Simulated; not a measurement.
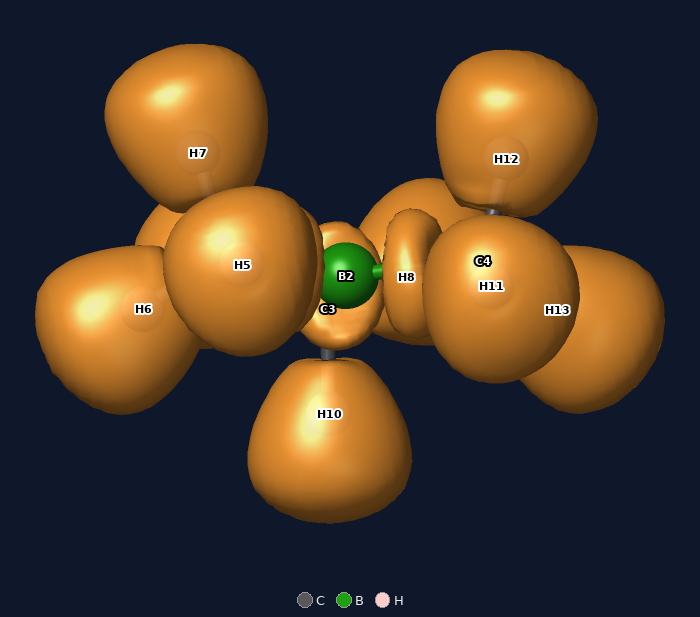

The picture shows: C₃H₉B. Isosurface of the ELF at 0.8 (orange), seen from one side. Core shells and regions of very low density are left out.

Geometry: PBE0-D4/def2-TZVP.

All numbers below come from an electronic-structure code, RKS PBE0-D4/def2-TZVPP.

```xyz
13

C    -0.8025    1.2249   -0.5582
B     0.0187   -0.0003   -0.0240
C     1.0256    0.2004    1.1611
C    -0.1944   -1.4303   -0.6318
H    -1.1856    1.1153   -1.5750
H    -0.2666    2.1746   -0.4724
H    -1.6789    1.3246    0.1001
H     1.1578   -0.6845    1.7894
H     0.8200    1.0696    1.7908
H     2.0059    0.3847    0.6945
H    -0.4559   -1.4318   -1.6928
H    -1.0603   -1.8625   -0.1070
H     0.6365   -2.1193   -0.4598
```

Question: Where are the electrons localised?

Answer: At this value the surface marks out three regions between bonded B–C atoms (shared pairs) and nine regions around hydrogen nuclei.

Values along some short contacts:
C–B (1.57 Å): the ELF peaks at about 1 between the atoms, as expected for a shared electron pair. C–H (1.09 Å): the ELF climbs to about 1 towards the hydrogen, as it does in any bond to H: an ordinary covalent bond to hydrogen.

Run time: a run of the PBE0-D4/def2-TZVPP single point behind this (13 atoms in its input) took 1.4 s on 4 threads of Intel Xeon 6975P-C. The command was `dft run in.yaml --threads 4 --pin off --events-out ev --progress --plain --max-ram 10444MiB`. The host was shared, so the time is rough. The program was a development build.
